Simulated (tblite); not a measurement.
C₃H₇FOSi: geometry relaxation

C₃H₇FOSi, computed with GFN2-xTB geometry optimisation, gas phase (tblite 0.8.0).

It belongs to a series of runs on one base structure; here: constitutional isomer.

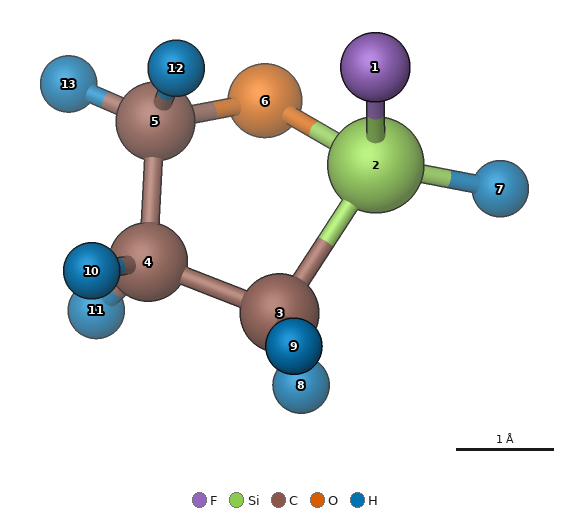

*The input geometry (ball-and-stick view, seen on its broad side; atoms are numbered from 1 in the order of the input).*

Bond lengths as drawn: C–C 1.50 Å, C–H 1.10 to 1.12 Å, C–O 1.40 Å, C–Si 1.86 Å, F–Si 1.67 Å, H–Si 1.44 Å and O–Si 1.74 Å.

Input:
```
{"job": {"kind": "relax", "xc": "GFN2-xTB", "basis": "xTB"}, "charge": 0, "multiplicity": 1}
F      0.968400    -1.816700    -1.229400
Si     1.313100    -0.313100    -0.590400
C     -0.092700     0.889400    -0.820300
C     -0.958000     0.483400     0.330300
C     -0.328500    -0.663300     1.069500
O      1.055700    -0.453200     1.123100
H      2.605200     0.228200    -0.939900
H      0.255200     1.919600    -0.617000
H     -0.547600     0.736800    -1.806800
H     -1.921900     0.112400    -0.104600
H     -1.169700     1.277100     1.057900
H     -0.443200    -1.578500     0.426100
H     -0.740100    -0.821500     2.083500
```

The first line tells a small driver script what to run in tblite; the rest is the geometry in Å.

Hardware: 1 CPU thread, shared host.

Command:
```bash
OMP_NUM_THREADS=1 python <driver script> task.json out
```

What the program printed:
```
step      E/eV     max force
  0    -560.33732    2.688
  1    -560.60364    1.455
  2    -560.73343    0.881
  3    -560.79784    0.846
  4    -560.90382    0.826
  5    -560.94431    0.561
  6    -560.98400    0.468
  7    -561.00562    0.394
  8    -561.02850    0.461
  9    -561.04622    0.457
 10    -561.06723    0.342
 11    -561.09113    0.443
 12    -561.12217    0.436
 13    -561.15377    0.363
 14    -561.17203    0.291
 15    -561.18211    0.277
 16    -561.19205    0.269
 17    -561.20391    0.331
 18    -561.21771    0.367
 19    -561.23145    0.322
 20    -561.24128    0.237
 21    -561.24671    0.226
 22    -561.25099    0.205
 23    -561.25578    0.168
 24    -561.26068    0.175
 25    -561.26299    0.142
 26    -561.26517    0.113
 27    -561.26752    0.121
 28    -561.27042    0.125
 29    -561.27312    0.140
 30    -561.27569    0.144
 31    -561.27845    0.138
 32    -561.28130    0.159
 33    -561.28369    0.132
 34    -561.28522    0.159
 35    -561.28713    0.104
 36    -561.28898    0.104
 37    -561.29084    0.102
 38    -561.29268    0.089
 39    -561.29388    0.084
 40    -561.29495    0.076
 41    -561.29612    0.095
 42    -561.29784    0.118
 43    -561.30003    0.136
 44    -561.30221    0.128
 45    -561.30384    0.090
 46    -561.30500    0.079
 47    -561.30605    0.090
 48    -561.30731    0.101
 49    -561.30850    0.101
 50    -561.30975    0.117
 51    -561.31101    0.114
 52    -561.31307    0.115
 53    -561.31531    0.110
 54    -561.31950    0.161
 55    -561.32354    0.200
 56    -561.32808    0.196
 57    -561.33202    0.164
 58    -561.33346    0.270
 59    -561.33852    0.185
 60    -561.34228    0.180
 61    -561.35066    0.166
 62    -561.35257    0.130
 63    -561.35498    0.071
 64    -561.35578    0.072
 65    -561.35644    0.063
 66    -561.35722    0.052
 67    -561.35782    0.053
 68    -561.35825    0.049
 69    -561.35853    0.046
 70    -561.35874    0.031
 71    -561.35887    0.030
 72    -561.35894    0.015
 73    -561.35897    0.009
```

Trajectory as extended XYZ (Å, eV, eV/Å), 8 of the 74 frames kept, from step=0 to step=73:
```
13
Properties=species:S:1:pos:R:3:forces:R:3 step=0 energy=-560.33732
F     0.9684   -1.8167   -1.2294    0.5100   1.2580   0.3350
Si    1.3131   -0.3131   -0.5904    1.1430  -0.7590   1.4720
C    -0.0927    0.8894   -0.8203    0.6700   0.5360  -0.4290
C    -0.9580    0.4834    0.3303   -2.6770  -0.1950   0.1470
C    -0.3285   -0.6633    1.0695   -0.1860  -1.3900   0.0530
O     1.0557   -0.4532    1.1231    0.8990  -0.0290  -2.2570
H     2.6052    0.2282   -0.9399    0.0320  -0.4390   0.1480
H     0.2552    1.9196   -0.6170   -0.2270  -0.4460  -0.8080
H    -0.5476    0.7368   -1.8068   -0.1260   0.6620   0.4190
H    -1.9219    0.1124   -0.1046    0.3320   0.4090   0.6990
H    -1.1697    1.2771    1.0579    0.0350   0.0690  -0.4280
H    -0.4432   -1.5785    0.4261   -0.6870   0.3050   1.0890
H    -0.7401   -0.8215    2.0835    0.2810   0.0200  -0.4400
13
Properties=species:S:1:pos:R:3:forces:R:3 step=10 energy=-561.06723
F     1.1489   -1.6597   -1.3200    0.1010   0.0550  -0.2740
Si    1.4107   -0.2478   -0.5651   -0.1330   0.0420  -0.1510
C    -0.1064    0.8933   -0.8432    0.1240  -0.2230   0.1440
C    -1.0297    0.4580    0.3267    0.0810   0.0650  -0.0300
C    -0.3731   -0.7248    1.0777    0.1390   0.2270  -0.0760
O     1.0386   -0.5853    0.9855    0.0620  -0.0900  -0.0280
H     2.7761    0.1239   -0.8615   -0.2160  -0.0400   0.2530
H     0.2038    1.9373   -0.7223   -0.2410  -0.1970  -0.0930
H    -0.6028    0.7987   -1.8155    0.1610  -0.0120   0.3010
H    -2.0100    0.1508   -0.0209   -0.1120  -0.0590  -0.1340
H    -1.1815    1.2959    1.0046    0.1080   0.0130   0.1100
H    -0.6556   -1.6703    0.5926   -0.0300   0.1320   0.1790
H    -0.6233   -0.7695    2.1437   -0.0440   0.0870  -0.2010
13
Properties=species:S:1:pos:R:3:forces:R:3 step=21 energy=-561.24671
F     1.3603   -1.4266   -1.7594    0.0440  -0.0560  -0.0040
Si    1.4153   -0.2839   -0.6176   -0.1100   0.1970   0.0130
C    -0.1075    0.8381   -0.8505   -0.1520   0.0210   0.0680
C    -1.0161    0.4694    0.3417   -0.0380  -0.0300   0.0430
C    -0.3976   -0.7177    1.1149   -0.0070  -0.0210  -0.0450
O     0.9818   -0.8358    0.8436   -0.0300  -0.0010  -0.0510
H     2.7858    0.1309   -0.5103    0.0430   0.0600  -0.0190
H     0.1240    1.9032   -0.8272    0.0250  -0.1040  -0.0220
H    -0.6292    0.6527   -1.7889    0.0910  -0.0310  -0.0230
H    -2.0219    0.1938    0.0144    0.1200   0.0070  -0.0340
H    -1.1305    1.3193    1.0180    0.1430  -0.0210  -0.0480
H    -0.8568   -1.6657    0.8117   -0.1320   0.0980   0.1080
H    -0.5119   -0.5773    2.1918    0.0020  -0.1180   0.0130
13
Properties=species:S:1:pos:R:3:forces:R:3 step=31 energy=-561.27845
F     1.5164   -1.2932   -1.8692    0.0320  -0.0740   0.0420
Si    1.4148   -0.2802   -0.6152    0.0070   0.0430  -0.0340
C    -0.1177    0.8094   -0.8623   -0.0760  -0.0080   0.0630
C    -1.0045    0.4771    0.3501    0.0170  -0.0690   0.1100
C    -0.4285   -0.7333    1.1231    0.0230  -0.0390   0.0310
O     0.8994   -1.0088    0.7378   -0.0210  -0.0020  -0.1360
H     2.7540    0.2038   -0.4036    0.0190   0.0520   0.0200
H     0.0789    1.8777   -0.8906    0.0690  -0.0110  -0.0400
H    -0.6213    0.5602   -1.7955   -0.0110  -0.0270  -0.0010
H    -2.0229    0.2401    0.0397    0.0250   0.1020   0.0440
H    -1.0365    1.3344    1.0225   -0.0420   0.0000  -0.0190
H    -1.0273   -1.6309    0.9428    0.0140  -0.0300  -0.0630
H    -0.4093   -0.5560    2.2026   -0.0560   0.0630  -0.0190
13
Properties=species:S:1:pos:R:3:forces:R:3 step=42 energy=-561.29784
F     1.6723   -1.3028   -1.8453    0.0000   0.0810   0.0540
Si    1.4142   -0.2789   -0.6247    0.0540  -0.0730   0.0110
C    -0.1323    0.7883   -0.8690   -0.0380  -0.0300  -0.0350
C    -0.9894    0.4977    0.3702    0.0240  -0.0440   0.0880
C    -0.4517   -0.7527    1.1003    0.0770  -0.0720   0.0530
O     0.8265   -1.1196    0.6299    0.0170   0.0290   0.0030
H     2.6990    0.3300   -0.3481   -0.0760  -0.0400   0.0170
H     0.0664    1.8514   -0.9551   -0.0050   0.0490  -0.0270
H    -0.6563    0.4876   -1.7733   -0.0480  -0.0010  -0.0810
H    -2.0330    0.3402    0.1047   -0.0380   0.0040  -0.0300
H    -0.9525    1.3416    1.0563    0.0620   0.0790   0.0070
H    -1.1102   -1.6161    0.9612    0.0040   0.0320  -0.0480
H    -0.3576   -0.5663    2.1752   -0.0340  -0.0130  -0.0140
13
Properties=species:S:1:pos:R:3:forces:R:3 step=52 energy=-561.31307
F     1.8043   -1.2745   -1.8207   -0.0400   0.0470   0.0230
Si    1.4003   -0.2786   -0.6221    0.0860  -0.0190  -0.0460
C    -0.1672    0.7518   -0.9068   -0.0100   0.0190   0.0210
C    -0.9554    0.5200    0.3913   -0.0360   0.0260   0.0140
C    -0.4636   -0.7688    1.0830    0.0530  -0.0640  -0.0380
O     0.7935   -1.1685    0.5868    0.0320   0.0520   0.0250
H     2.6264    0.3984   -0.2479   -0.0370  -0.0140  -0.0260
H     0.0268    1.8130   -1.0448   -0.0330  -0.0080  -0.0150
H    -0.7375    0.4246   -1.7771    0.0630  -0.0860   0.0440
H    -2.0254    0.4401    0.2069   -0.0400   0.0390  -0.0280
H    -0.7981    1.3690    1.0573    0.0480  -0.0390   0.0400
H    -1.1491   -1.6049    0.9147   -0.0510   0.0410  -0.0220
H    -0.3592   -0.6212    2.1617   -0.0350   0.0050   0.0090
13
Properties=species:S:1:pos:R:3:forces:R:3 step=63 energy=-561.35498
F     1.7963   -1.2524   -1.7571    0.0570   0.0010  -0.0420
Si    1.4161   -0.2245   -0.5780    0.0340  -0.0310  -0.0320
C    -0.2029    0.7017   -0.9262    0.0060   0.0190   0.0410
C    -0.8961    0.5680    0.4328   -0.0470   0.0240   0.0230
C    -0.4957   -0.7862    1.0287   -0.0170   0.0340   0.0590
O     0.8410   -1.0726    0.6805    0.0220  -0.0130  -0.0130
H     2.6254    0.4817   -0.2164   -0.0320  -0.0150  -0.0390
H    -0.1161    1.7458   -1.2150    0.0190  -0.0160   0.0080
H    -0.7778    0.1980   -1.7062    0.0140  -0.0090   0.0470
H    -1.9794    0.6582    0.3660   -0.0310  -0.0210  -0.0060
H    -0.5275    1.3503    1.0998   -0.0070   0.0150  -0.0440
H    -1.1319   -1.5956    0.6543    0.0170   0.0410  -0.0410
H    -0.5557   -0.7718    2.1193   -0.0350  -0.0290   0.0390
13
Properties=species:S:1:pos:R:3:forces:R:3 step=73 energy=-561.35897
F     1.7992   -1.2633   -1.7585    0.0030   0.0030   0.0000
Si    1.4179   -0.2330   -0.5801    0.0030   0.0000   0.0030
C    -0.2001    0.7012   -0.9157   -0.0010  -0.0040  -0.0020
C    -0.9007    0.5735    0.4400   -0.0010  -0.0040  -0.0040
C    -0.4952   -0.7802    1.0335   -0.0020   0.0050   0.0010
O     0.8508   -1.0546    0.7006   -0.0040  -0.0020  -0.0020
H     2.6314    0.4768   -0.2500    0.0050   0.0000  -0.0030
H    -0.1047    1.7426   -1.2086    0.0040   0.0020  -0.0030
H    -0.7773    0.1964   -1.6920   -0.0050   0.0000   0.0000
H    -1.9851    0.6500    0.3634   -0.0030  -0.0030   0.0030
H    -0.5439    1.3657    1.1003    0.0010  -0.0080   0.0050
H    -1.1178   -1.5841    0.6267    0.0020   0.0060  -0.0050
H    -0.5787   -0.7903    2.1227   -0.0010   0.0050   0.0080
```

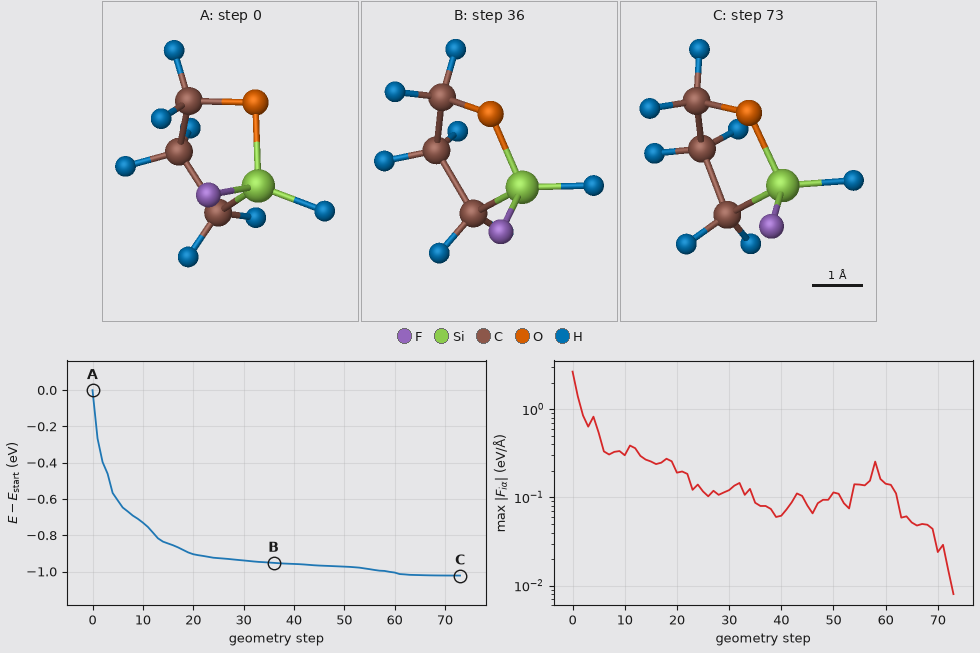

*Frames of the relaxation (ball-and-stick view, seen at a tilt) above the curves, on which the letters mark them (steps are counted from 0).*

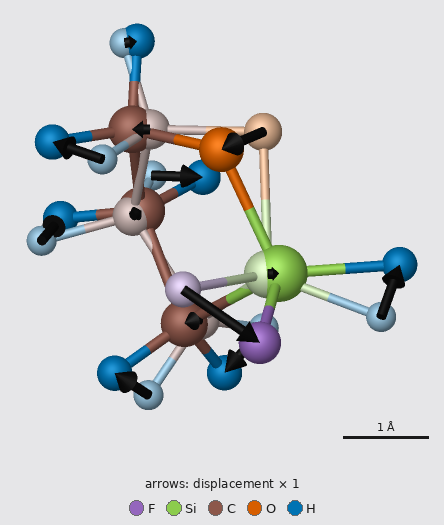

*Start (faint) and end (solid) with the displacements as black arrows, at true length (ball-and-stick view, seen at a tilt). The two geometries are laid on each other by the best rigid fit.*

F1 moves most after the best rigid fit: 1.11 Å. By element the largest moves are F 1.11 Å, H 0.75 Å, O 0.75 Å, C 0.24 Å, Si 0.13 Å. Distances before and after: Si2–O6 1.738 → 1.624 Å, F1–Si2 1.670 → 1.611 Å, C3–C4 1.496 → 1.531 Å, Si2–C3 1.864 → 1.898 Å. Among the angles that change: Si2–O6–C5 96.9° → 114.8°, F1–Si2–H7 115.4° → 106.4°, H8–C3–H9 115.2° → 107.4°. The energy falls by 1.022 eV in 73 geometry steps. Largest force component: 2.7 eV/Å at the start, 0.008 eV/Å at the end. (Atoms are counted from 1 in the order of the input.)

Results in brief:

| quantity | value |
| --- | --- |
| outcome | converged |
| total energy | −561.3590 eV |
| peak memory | 0.18 GiB |

A run of the GFN2-xTB geometry optimisation behind this (13 atoms in its input) needed 0.38 s on one thread of Arm Neoverse V1. The machine was shared with other jobs.
